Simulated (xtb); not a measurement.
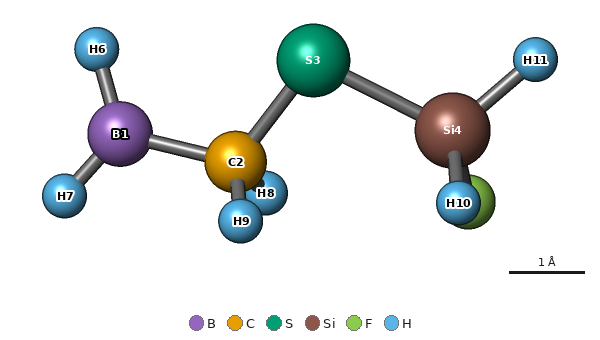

**Figure 1.** The starting structure (ball-and-stick view, seen at a tilt; atoms are numbered from 1 in the order of the input).

CH$_{6}$BFSSi: geometry relaxation (part 1 of 3)

System: CH$_{6}$BFSSi.
Method: GFN2-xTB (xtb 6.7.1 later snapshot).

The atoms were displaced at random from an optimised geometry.

### The input (start.xyz)
```
11
CH6BFSSi
B     -0.64713000     1.82716000     1.40745000
C     -0.46718000     0.59543000     0.36136000
S      0.78048000    -0.55972000     0.76270000
Si     0.85427000    -1.66985000    -0.99577000
F      0.87620000    -0.76710000    -2.28218000
H      0.16775000     2.02056000     2.25218000
H     -1.51270000     2.52180000     1.27899000
H     -0.11970000     1.07722000    -0.56338000
H     -1.42812000     0.10045000     0.13763000
H     -0.37237000    -2.33902000    -1.22916000
H      2.01669000    -2.54446000    -1.06034000
```

### File xcontrol
```
$chrg 0
$spin 0
$end
```

Launched with:
```bash
xtb start.xyz --input xcontrol --opt lax | tee start.out
```

### Log
```
* xtb version 6.7.1
   ID    Z sym.   atoms
    1    5 B      1
    2    6 C      2
    3   16 S      3
    4   14 Si     4
    5    9 F      5
    6    1 H      6-11

           -------------------------------------------------
          |                Calculation Setup                |
           -------------------------------------------------

          program call               : xtb start.xyz --input xcontrol --opt lax
          coordinate file            : start.xyz
          omp threads                :                     1

           -------------------------------------------------
          |                 G F N 2 - x T B                 |
           -------------------------------------------------

      * Hamiltonian:
        H0-scaling (s, p, d)           1.850000    2.230000    2.230000
        zeta-weighting                 0.500000
      * Dispersion:
        s8                             2.700000
        a1                             0.520000
        a2                             5.000000
        s9                             5.000000
      * Repulsion:
        kExp                           1.500000    1.000000
        rExp                           1.000000
      * Coulomb:
        alpha                          2.000000
        third order                    shell-resolved
        anisotropic                    true
        a3                             3.000000
        a5                             4.000000
        cn-shift                       1.200000
        cn-exp                         4.000000
        max-rad                        5.000000

          ...................................................
          :                      SETUP                      :
          :.................................................:
          :  # basis functions                  38          :
          :  # atomic orbitals                  36          :
          :  # shells                           18          :
          :  # electrons                        30          :
          :  max. iterations                   250          :
          :  Hamiltonian                  GFN2-xTB          :
          :  restarted?                      false          :
          :  GBSA solvation                  false          :
          :  PC potential                    false          :
          :  electronic temp.          300.0000000     K    :
          :  accuracy                    1.0000000          :
          :  -> integral cutoff          0.2500000E+02      :
          :  -> integral neglect         0.1000000E-07      :
          :  -> SCF convergence          0.1000000E-05 Eh   :
          :  -> wf. convergence          0.1000000E-03 e    :
          :  Broyden damping             0.4000000          :
          :  net charge                          0          :
          :  unpaired electrons                  0          :
          ...................................................

 iter      E             dE          RMSdq      gap      omega  full diag
   1    -16.1211617 -0.161212E+02  0.966E+00    5.11       0.0  T
   2    -16.3091383 -0.187977E+00  0.537E+00    1.63       1.0  T
   3    -16.3138067 -0.466839E-02  0.312E+00    3.05       1.0  T
   4    -16.3270664 -0.132597E-01  0.121E+00    2.44       1.0  T
   5    -16.3293071 -0.224067E-02  0.684E-01    2.88       1.0  T
   6    -16.3306639 -0.135676E-02  0.199E-01    2.68       1.0  T
   7    -16.3307032 -0.392991E-04  0.620E-02    2.63       1.0  T
   8    -16.3307057 -0.254383E-05  0.372E-02    2.63       1.0  T
   9    -16.3307084 -0.267415E-05  0.921E-03    2.63       3.3  T
  10    -16.3307084 -0.507205E-08  0.432E-03    2.63       7.0  T
  11    -16.3307083  0.478331E-07  0.397E-03    2.63       7.6  T
  12    -16.3307084 -0.748161E-07  0.818E-04    2.63      36.8  T
  13    -16.3307084 -0.146422E-08  0.367E-04    2.63      82.2  T

   *** convergence criteria satisfied after 13 iterations ***

         #    Occupation            Energy/Eh            Energy/eV
      -------------------------------------------------------------
         1        2.0000           -0.8695804             -23.6625
       ...           ...                  ...                  ...
         9        2.0000           -0.5037183             -13.7069
        10        2.0000           -0.4857129             -13.2169
        11        2.0000           -0.4573715             -12.4457
        12        2.0000           -0.4461423             -12.1401
        13        2.0000           -0.4400693             -11.9749
        14        2.0000           -0.4068806             -11.0718
        15        2.0000           -0.3724832             -10.1358 (HOMO)
        16                         -0.2757790              -7.5043 (LUMO)
        17                         -0.2053583              -5.5881
        18                         -0.1861692              -5.0659
        19                         -0.1756787              -4.7805
        20                         -0.1366492              -3.7184
       ...                                ...                  ...
        36                          0.9961423              27.1064
      -------------------------------------------------------------
                  HL-Gap            0.0967042 Eh            2.6315 eV
             Fermi-level           -0.3241311 Eh           -8.8201 eV

 SCC (total)                   0 d,  0 h,  0 min,  0.006 sec
 SCC setup                      ...        0 min,  0.000 sec (  1.523%)
 Dispersion                     ...        0 min,  0.000 sec (  0.793%)
 classical contributions        ...        0 min,  0.000 sec (  0.163%)
 integral evaluation            ...        0 min,  0.001 sec ( 12.884%)
 iterations                     ...        0 min,  0.004 sec ( 60.229%)
 molecular gradient             ...        0 min,  0.001 sec ( 23.184%)
 printout                       ...        0 min,  0.000 sec (  1.036%)

         :::::::::::::::::::::::::::::::::::::::::::::::::::::
         ::                     SUMMARY                     ::
         :::::::::::::::::::::::::::::::::::::::::::::::::::::
         :: total energy             -16.198930556339 Eh    ::
         :: gradient norm              0.095290840251 Eh/a0 ::
         :: HOMO-LUMO gap              2.631454299895 eV    ::
         ::.................................................::
         :: SCC energy               -16.330709114878 Eh    ::
         :: -> isotropic ES            0.047160124254 Eh    ::
         :: -> anisotropic ES          0.003843550406 Eh    ::
         :: -> anisotropic XC          0.002184805120 Eh    ::
         :: -> dispersion             -0.006985179813 Eh    ::
         :: repulsion energy           0.131778558539 Eh    ::
         :: add. restraining           0.000000000000 Eh    ::
         :: total charge              -0.000000000000 e     ::
         :::::::::::::::::::::::::::::::::::::::::::::::::::::

      -----------------------------------------------------------
     |                   =====================                   |
     |                        A N C O P T                        |
     |                   =====================                   |
     |               Approximate Normal Coordinate               |
     |                Rational Function Optimizer                |
      -----------------------------------------------------------

          ...................................................
          :                      SETUP                      :
          :.................................................:
          :   optimization level               lax          :
          :   max. optcycles                   200          :
          :   ANC micro-cycles                  20          :
          :   degrees of freedom                27          :
          :.................................................:
          :   RF solver                   davidson          :
          :   write xtbopt.log                true          :
          :   linear?                        false          :
          :   energy convergence         0.2000000E-04 Eh   :
          :   grad. convergence          0.2500000E-02 Eh/α :
          :   maximum RF displ.          1.0000000          :
          :   Hlow (freq-cutoff)         0.1000000E-01      :
          :   Hmax (freq-cutoff)         5.0000000          :
          :   S6 in model hess.         20.0000000          :
          ...................................................

generating ANC from exact Hessian ...
Using Lindh-Hessian (1995)
 Shifting diagonal of input Hessian by    9.7267162070385320E-003
 Lowest  eigenvalues of input Hessian
    0.000000    0.000000    0.000000    0.000000    0.000000    0.000000
    0.010000    0.010627    0.011555    0.015479    0.018247    0.019343
    0.023834    0.028483    0.045474    0.052194    0.058466    0.069556
 Highest eigenvalues
    0.714273    0.919381    0.973626    1.019853    1.206464    1.796254

........................................................................
.............................. CYCLE    1 ..............................
........................................................................

 iter      E             dE          RMSdq      gap      omega  full diag
   1    -16.3307084 -0.163307E+02  0.133E-04    2.63       0.0  T
   2    -16.3307084 -0.853113E-10  0.586E-05    2.63     514.6  T
   3    -16.3307084 -0.207550E-10  0.412E-05    2.63     732.6  T
     SCC iter.                  ...        0 min,  0.001 sec
     gradient                   ...        0 min,  0.001 sec
 * total energy  :   -16.1989306 Eh     change       -0.7234036E-10 Eh
   gradient norm :     0.0952906 Eh/α   predicted     0.0000000E+00 (-100.00%)
   displ. norm   :     0.2667071 α      lambda       -0.1420037E-01
   maximum displ.:     0.1179824 α      in ANC's #18, #6, #11, ...

........................................................................
.............................. CYCLE    2 ..............................
........................................................................

 iter      E             dE          RMSdq      gap      omega  full diag
   1    -16.3270444 -0.163270E+02  0.691E-01    2.68       0.0  T
   2    -16.3271071 -0.627132E-04  0.393E-01    2.67       1.0  T
   3    -16.3270954  0.117421E-04  0.113E-01    2.65       1.0  T
   4    -16.3271206 -0.252361E-04  0.404E-02    2.65       1.0  T
   5    -16.3271238 -0.317784E-05  0.157E-02    2.66       1.9  T
   6    -16.3271239 -0.836229E-07  0.673E-03    2.66       4.5  T
   7    -16.3271239 -0.214880E-07  0.261E-03    2.66      11.6  T
   8    -16.3271239 -0.802977E-09  0.166E-03    2.66      18.2  T
   9    -16.3271239 -0.340560E-08  0.115E-03    2.66      26.2  T
  10    -16.3271239 -0.966676E-09  0.339E-04    2.66      88.9  T
  11    -16.3271239 -0.934968E-10  0.686E-05    2.66     439.3  T
     SCC iter.                  ...        0 min,  0.003 sec
     gradient                   ...        0 min,  0.001 sec
 * total energy  :   -16.2076716 Eh     change       -0.8741018E-02 Eh
   gradient norm :     0.0424214 Eh/α   predicted    -0.7605236E-02 ( -12.99%)
   displ. norm   :     0.1535538 α      lambda       -0.3109195E-02
   maximum displ.:     0.0863041 α      in ANC's #9, #14, #13, ...

........................................................................
.............................. CYCLE    3 ..............................
........................................................................

 iter      E             dE          RMSdq      gap      omega  full diag
   1    -16.3274201 -0.163274E+02  0.433E-01    2.70       0.0  T
   2    -16.3274402 -0.201017E-04  0.262E-01    2.70       1.0  T
   3    -16.3274411 -0.861749E-06  0.692E-02    2.71       1.0  T
   4    -16.3274429 -0.181281E-05  0.360E-02    2.71       1.0  T
   5    -16.3274461 -0.325599E-05  0.145E-02    2.71       2.1  T
   6    -16.3274462 -0.725493E-07  0.817E-03    2.71       3.7  T
   7    -16.3274463 -0.487135E-07  0.442E-03    2.71       6.8  T
   8    -16.3274463 -0.576269E-08  0.251E-03    2.71      12.0  T
   9    -16.3274463 -0.477689E-08  0.122E-03    2.71      24.7  T
  10    -16.3274463 -0.239417E-08  0.203E-04    2.71     148.5  T
  11    -16.3274463 -0.338467E-10  0.458E-05    2.71     658.6  T
     SCC iter.                  ...        0 min,  0.003 sec
     gradient                   ...        0 min,  0.001 sec
 * total energy  :   -16.2094047 Eh     change       -0.1733134E-02 Eh
   gradient norm :     0.0133121 Eh/α   predicted    -0.1591251E-02 (  -8.19%)
   displ. norm   :     0.0640613 α      lambda       -0.3344404E-03
   maximum displ.:     0.0265681 α      in ANC's #6, #9, #3, ...

........................................................................
.............................. CYCLE    4 ..............................
........................................................................

 iter      E             dE          RMSdq      gap      omega  full diag
   1    -16.3273331 -0.163273E+02  0.161E-01    2.72       0.0  T
   2    -16.3273356 -0.245898E-05  0.105E-01    2.71       1.0  T
   3    -16.3273342  0.143997E-05  0.293E-02    2.72       1.0  T
   4    -16.3273362 -0.208121E-05  0.101E-02    2.71       3.0  T
   5    -16.3273364 -0.146371E-06  0.480E-03    2.71       6.3  T
   6    -16.3273364 -0.735070E-08  0.119E-03    2.71      25.3  T
   7    -16.3273364 -0.556945E-08  0.833E-04    2.71      36.2  T
   8    -16.3273364 -0.513207E-09  0.354E-04    2.71      85.1  T
     SCC iter.                  ...        0 min,  0.002 sec
     gradient                   ...        0 min,  0.001 sec
 * total energy  :   -16.2096182 Eh     change       -0.2134929E-03 Eh
   gradient norm :     0.0063665 Eh/α   predicted    -0.1679049E-03 ( -21.35%)
   displ. norm   :     0.0535890 α      lambda       -0.1273926E-03
   maximum displ.:     0.0280483 α      in ANC's #2, #6, #9, ...

........................................................................
.............................. CYCLE    5 ..............................
........................................................................

 iter      E             dE          RMSdq      gap      omega  full diag
   1    -16.3273827 -0.163274E+02  0.140E-01    2.72       0.0  T
   2    -16.3273837 -0.101941E-05  0.898E-02    2.71       1.0  T
   3    -16.3273834  0.292471E-06  0.186E-02    2.72       1.6  T
   4    -16.3273840 -0.581346E-06  0.107E-02    2.71       2.8  T
   5    -16.3273841 -0.136433E-06  0.430E-03    2.71       7.0  T
   6    -16.3273841 -0.359801E-08  0.182E-03    2.71      16.6  T
   7    -16.3273841 -0.225035E-08  0.519E-04    2.71      58.1  T
   8    -16.3273841  0.997282E-10  0.467E-04    2.71      64.6  T
     SCC iter.                  ...        0 min,  0.002 sec
     gradient                   ...        0 min,  0.001 sec
 * total energy  :   -16.2096875 Eh     change       -0.6933502E-04 Eh
   gradient norm :     0.0021953 Eh/α   predicted    -0.6387800E-04 (  -7.87%)
   displ. norm   :     0.0350639 α      lambda       -0.2911484E-04
   maximum displ.:     0.0196826 α      in ANC's #7, #2, #4, ...

........................................................................
.............................. CYCLE    6 ..............................
........................................................................

 iter      E             dE          RMSdq      gap      omega  full diag
   1    -16.3272724 -0.163273E+02  0.939E-02    2.71       0.0  T
   2    -16.3272727 -0.305486E-06  0.591E-02    2.71       1.0  T
   3    -16.3272728 -0.696430E-07  0.664E-03    2.71       4.5  T
   4    -16.3272728 -0.564354E-07  0.350E-03    2.71       8.6  T
   5    -16.3272729 -0.300477E-07  0.118E-03    2.71      25.6  T
   6    -16.3272729 -0.111754E-09  0.513E-04    2.71      58.8  T
   7    -16.3272729 -0.497735E-11  0.167E-04    2.71     180.4  T
     SCC iter.                  ...        0 min,  0.002 sec
     gradient                   ...        0 min,  0.001 sec
 * total energy  :   -16.2096919 Eh     change       -0.4383370E-05 Eh
   gradient norm :     0.0016247 Eh/α   predicted    -0.1457443E-04 ( 232.49%)
   displ. norm   :     0.0245065 α      lambda       -0.1607741E-04
   maximum displ.:     0.0157985 α      in ANC's #7, #2, #1, ...

   *** GEOMETRY OPTIMIZATION CONVERGED AFTER 6 ITERATIONS ***

------------------------------------------------------------------------
 total energy gain   :        -0.0107614 Eh       -6.7529 kcal/mol
 total RMSD          :         0.1179028 a0        0.0624 Å
 total power (kW/mol):        -4.7089926 (step)-1044.6240 (real)
------------------------------------------------------------------------
```

The xtb run behind this (11 atoms in its input) took 0.06 s of wall time on one thread of Arm Neoverse V2. The host was shared with other jobs.
